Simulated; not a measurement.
# linear Co chain under tension and compression, part 3 of 3

Aim: how do moment and conductance of the linear Co chain follow its length?

DFT PBE, plane waves, PAW; relaxation of a chain's period (the session's first sound run).

So far, conductance of the lead as this run defines it (G₀): step 3 (At a set period, period over the relaxed period 0.88 …) 3.51; step 7 (period over the relaxed period 1.04, k-mesh 1×1×35) 2.50; step 8 (period over the relaxed period 1.08, k-mesh 1×1×34) 2.50; step 9 (period over the relaxed period 1.13, k-mesh 1×1×32) 1.54; step 10 (period over the relaxed period 1.2, k-mesh 1×1×30) 1.50. Also absolute moment (μB): step 2 (relaxation of atoms and period) 2.27; step 7 2.32; step 8 2.35; step 9 2.36; step 10 2.42.

## 11. At a set period, period over the relaxed period 1.3, k-mesh 1×1×28

Level of this step: DFT PBE, plane waves, PAW; channels and complex bands of a perfect chain.

The period is set to 1.3 times the relaxed one: longer bonds narrow the bands.

The cell differs from the one that the last finished run ended in (c 2.669 → 2.891 Å).

input.yaml reads:

```yaml
crystal:
  lattice:
    - [7.5, 0.0, 0.0]
    - [0.0, 7.5, 0.0]
    - [0.0, 0.0, 2.8910949177]
  atoms:
    - { symbol: Co, position: [0.5, 0.5, 0.0], spin: 2.06 }
magnetization:
  spin_polarized: true
kpoints:
  mp_grid: { grid: [1, 1, 28] }
scf:
  occupations: { method: fermi_dirac, width: 0.05 }
hamiltonian:
  xc: pbe
output:
  transmission:
    e_range: [-2, 2]
    de: 0.035
    kmesh: [1, 1]
    reduced_basis: true
    leads: [[0, 0]]
  stress: true
```

Started as:

```sh
dft run input.yaml --threads 4 --pin off --max-ram 8192MiB --backend cpu --events-out ev --progress --plain --runs-dir out
```

Numbers of over 12 decimals in the logs are rounded to 6 here.

The program printed:

```text
[...]
Crystal: 1 atoms, lattice volume = 162.624 Å³
Basis set: ecut = 420 eV, 3185 PW (Γ)
Bands: 14, of which v1, the nominal top of the filled ones, is band 9 counted from 1 (8 counted from 0)
Symmetry: 16 space group operations
[...]
k-points: 15 of 28
[...]
Starting moments: Σ|m| = 2.06 μB on 1 of 1 site
[...]
--- Transmission ---
  basis      : 497 plane waves across, 4 finite elements along
  points     : 1, standing for a mesh of 1 x 1
[...]
crystal 0  : Co1, at the sites [0, 0], period 2.8911 Å: whole cells are its period
[...]
filled         : 18.9 meV over the level at which it is neutral
    channels       : 1.000000e0 up, 2.000000e0 down
[...]
[key lines of the parts left out:]
SCF converged after 2 iterations
Magnetization: 2.3817 μB (9.6908 up, 7.3092 down)
Free energy (F): -5122.390161 eV
Fermi energy:    -2.697873 eV
P = ⅓ Tr σ = -1.2063 GPa (-12.063 kbar)
```

Elapsed: 61 s, on 4 threads of Arm Neoverse V1, shared host; peak memory 0.47 GiB; 3.6 min of CPU time.

The open channels of the lead by energy, zero at the Fermi level:

```
energy (eV)  spin up  spin down
    -2.0000        2          1
    -1.7550        2          1
    -1.5100        0          1
    -1.2650        1          1
    -0.9850        1          1
    -0.7400        1          1
    -0.4950        1          4
    -0.2500        1          2
    -0.0050        1          2
     0.2400        1          2
     0.4850        1          1
     0.7650        1          1
     1.0100        1          1
     1.2550        1          1
     1.5000        1          1
     1.7450        1          1
```

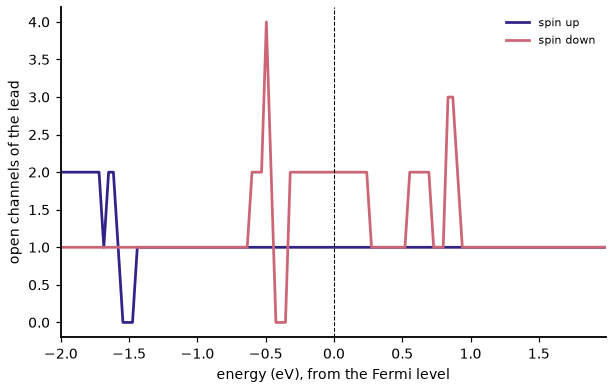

Open channels of the lead against energy.

At the computed energy nearest the Fermi level there are 1 spin-up and 2 spin-down channels, and the thermal average gives 1.50 G₀. The change of length costs 0.650 eV a cell and leaves an absolute moment of 2.41 μB a cell.

## 12. The series together

Times are for 4 threads of Arm Neoverse V1, shared host. Results by setting:

```
no.  period over the relaxed period  conductance of the lead as this run defines it (G₀)  absolute moment (μB)  energy at zero smearing less the lowest (eV)  time  memory (GiB)
  1                            0.88                                                3.507                 2.124                                        0.3074  20 s          0.46
  2                            0.92                                                3.500                 2.177                                        0.1260  18 s          0.46
  3                            0.96                                                2.505                 2.233                                       0.03250  53 s          0.51
  4                               1                                                2.501                 2.288                                             0  30 s           0.5
  5                            1.04                                                2.500                 2.322                                       0.02556  29 s          0.49
  6                            1.08                                                2.500                 2.346                                       0.09278  30 s          0.51
  7                            1.13                                                1.543                 2.365                                        0.2084  72 s          0.61
  8                             1.2                                                1.500                 2.416                                        0.3820  84 s          0.51
  9                             1.3                                                1.500                 2.409                                        0.6498  61 s          0.47
```

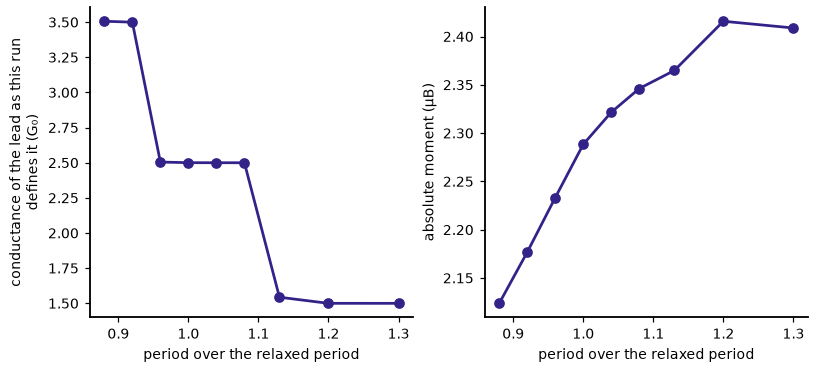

The series as plots.

## 13. The same system on other settings

This step: DFT PBE, plane waves, PAW; channels and complex bands of a perfect chain; changed: kpoints.mp_grid.grid = [1, 1, 12], hamiltonian.pseudopotentials = {"kind": "paw_fr"}, magnetization = {"noncollinear": true, "spin_orbit": true}.

The atoms of the run at the relaxed period are kept and the input is varied, to see whether the result depends on it.

input.yaml, the sections that differ from step 11:

```yaml
crystal:
  lattice:
    - [7.5, 0.0, 0.0]
    - [0.0, 7.5, 0.0]
    - [0.0, 0.0, 2.2239191674]
  atoms:
    - { symbol: Co, position: [0.5, 0.5, 0.0], spin: 2.06, spin_axis: [0, 0, 1] }
magnetization:
  noncollinear: true
  spin_orbit: true
kpoints:
  mp_grid: { grid: [1, 1, 12] }
hamiltonian:
  xc: pbe
  pseudopotentials: { kind: paw_fr }
# scf, output: as in step 11
```

The program printed:

```text
Error: inconsistent input (output.transmission.reduced_basis, magnetization.noncollinear): a run with two-component spinors is solved on all plane waves alone: leave reduced_basis out
```

Run time: 0.07 s. Hardware: 4 threads; peak memory 0.08 GiB.

The program refused the input before any cycle.

The program's message: “Error: inconsistent input (output.transmission.reduced_basis, magnetization.noncollinear): a run with two-component spinors is solved on all plane waves alone: leave reduced_basis out”

## 14. Summary of results

| Item | Value |
| --- | --- |
| relaxed cell length | 2.224 Å |
| conductance at period × 0.88 | 3.51 G₀ |
| conductance at period × 1.0 | 2.50 G₀ |
| conductance at period × 1.13 | 1.54 G₀ |
| conductance at period × 1.3 | 1.50 G₀ |
| absolute moment at period × 0.88 | 2.12 μB |
| absolute moment at period × 1.0 | 2.29 μB |
| absolute moment at period × 1.3 | 2.41 μB |

**Reading.** The conductance goes from 3.51 G₀ at the shortest period to 1.50 G₀ at the longest, as band edges move through the Fermi level. Transport is coherent and elastic here: the atoms are frozen, so scattering by vibrations plays no part. No search over magnetic orders was made; another may lie lower. For the perfect chain only parallel moments were started; its antiparallel and spiral orders were not tested. Conductances of a perfect chain off the multiples of half a G0 come from band edges within the thermal window; the square box also splits pairs of bands that an isolated chain keeps degenerate, which moves such edges. The lead's cell of one atom keeps the chain straight and evenly spaced; a zigzag or dimerised form may lie lower.

[Logs are printed without paths, hosts, clocks, repeated set-up lines and the standing remarks that a program may print on its own settings, such as how far it seeks lower states.]

[Hosts, paths, dates, database ids (printed as entryN), source tags and the programs' standing remarks are cut or masked in the printed files.]
